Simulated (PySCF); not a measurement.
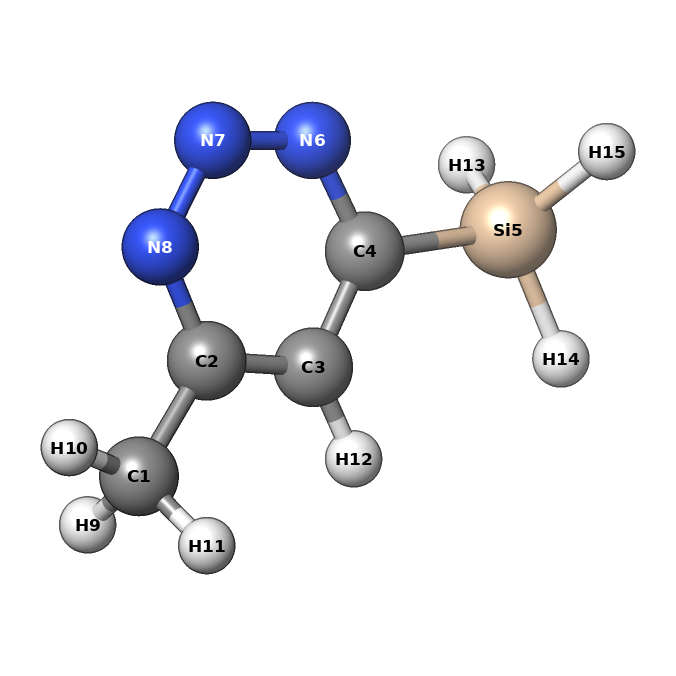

Computed geometry: PBE0-D3(BJ)/def2-SVP optimisation. No frequency run is at hand to confirm it as a minimum. Properties computed with B3LYP/pcJ-1 indirect spin-spin coupling, non-relativistic, gas phase (PySCF 2.14.0). Isotopes: 13C, 1H, 15N, 29Si.

Give the spin–spin coupling constants of these pairs, with the number of bonds between them: C4/N6, Si5/H15, N7/N8, C2/N7, C3/N6, C4/N7, Si5/N6, C2/Si5, C4/N8, Si5/N7.

| pair | bonds apart | J (Hz) |
| --- | --- | --- |
| C4, N6 | 1 | 16.2 |
| Si5, H15 | 1 | −235.9 |
| N7, N8 | 1 | −29.0 |
| C2, N7 | 2 | 2.4 |
| C3, N6 | 2 | −0.5 |
| C4, N7 | 2 | 2.2 |
| Si5, N6 | 2 | 13.6 |
| C2, Si5 | 3 | −2.6 |
| C4, N8 | 3 | −10.5 |
| Si5, N7 | 3 | 1.2 |

Timing: the B3LYP/pcJ-1 indirect spin-spin coupling run behind this (15 atoms in its input) took 2 min (wall time) on one thread of Arm Neoverse V1, with a peak memory of 1.2 GiB. The host was shared with other jobs, which can slow a run.
